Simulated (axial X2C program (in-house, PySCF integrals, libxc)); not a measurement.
# Relativistic diatomic calculation, with input and output: TcBr

System: TcBr, single determinant with Ω = 2 (not the lowest found).
Method: PBE0, two-component X2C with atomic mean-field Coulomb and Gaunt terms, Tc dyall-cv3z, Br dyall-cv3z (cores contracted) (axial X2C program (in-house, PySCF integrals, libxc)).

### Input
```
{"zs": [43, 35], "q": 0, "bas": ["dyall-cv3z", "dyall-cv3z"], "levels": ["PBE0", "HF", "PBE"], "cc": true, "r0": 2.42, "thr": -2.0, "nmax": 90, "npts": 10, "nst": 2, "ntry": 6}
```

The line is the task of a batch: nuclear charges, charge, bases, the levels to run, a first guess of the distance and further settings. This report covers PBE0 with spin-orbit coupling. The log is that of the reference distance 2.496 Å, started from orbitals converged before.

Launched within a batch (the task file carries these settings):
```bash
python <driver script> task.json out
```

### The program's output
```
two-component X2C + atomic mean field  PBE0
basis functions 252  fitting functions 1247  grid points 5803
iter        total energy     max residual
   1      -6888.518257683     1.99e-05
   2      -6888.518257685     5.72e-06
converged
one-electron -10164.07543801  Coulomb 3181.58792307  exact exchange -54.63124011  xc functional -167.41787676  nuclear repulsion 319.07520130  atomic mean-field constant -3.05682718
```

### The points of the curve

```
R (Å)   E (hartree)  dipole (D; origin at the first atom, positive when the second is positive)  highest filled (eV)  lowest empty (eV)
2.346  −6888.521043                                                                       −4.23                −5.06              −2.98
2.421  −6888.520617                                                                       −4.61                −5.10              −3.11
2.496  −6888.518258                                                                       −4.98                −5.15              −3.22
2.583  −6888.513828                                                                       −5.41                −5.21              −3.33
2.671  −6888.508255                                                                       −5.82                −5.28              −3.42
2.783  −6888.500201                                                                       −6.30                −5.40              −3.50
```

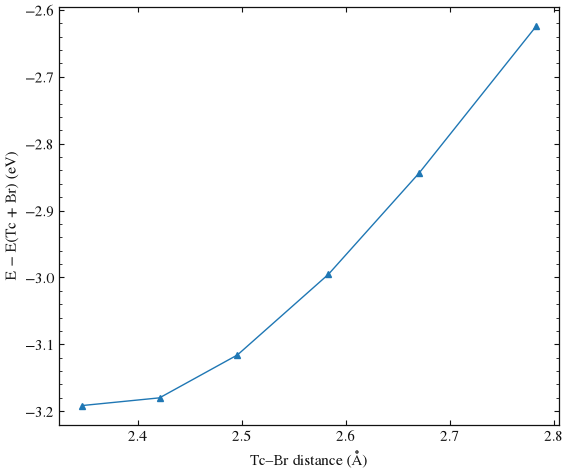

Fig. 1: Energy at 6 bond lengths, for one set of occupations held fixed; the line joins the points. The lowest point is at 2.35 Å, the end of the range, so no minimum is bracketed. The lowest point lies 3.19 eV below Tc + Br.

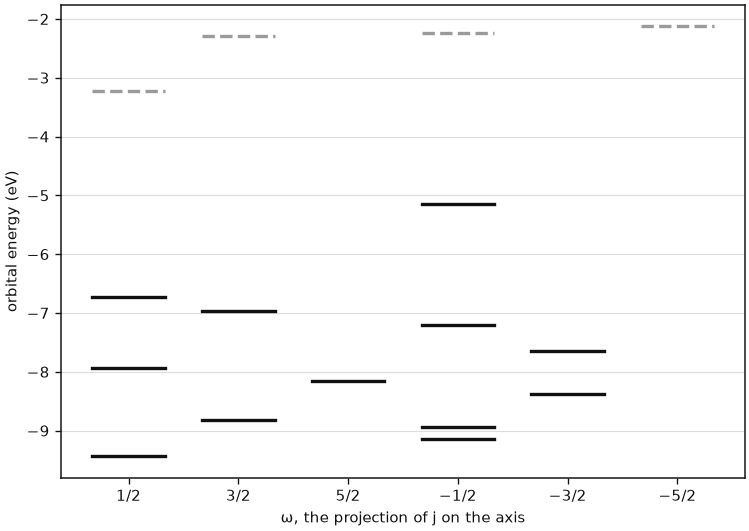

Fig. 2: Orbital energies near the frontier at 2.50 Å, filled (solid) and empty (dashed). The highest filled spinor (−1/2; 62 % Tc d, 30 % Tc s) lies at −5.15 eV, the lowest empty one (1/2; 48 % Tc s, 29 % Tc p) at −3.22 eV.

### Results in brief

| quantity | value |
| --- | --- |
| outcome | converged |
| hardware | 1 thread of Arm Neoverse V1, 24 GiB of memory available, shared host |
| wall time | 16 s |
| peak memory | 0.98 GiB |

### Remarks

Limits: 6 of the 10 points asked for were kept.
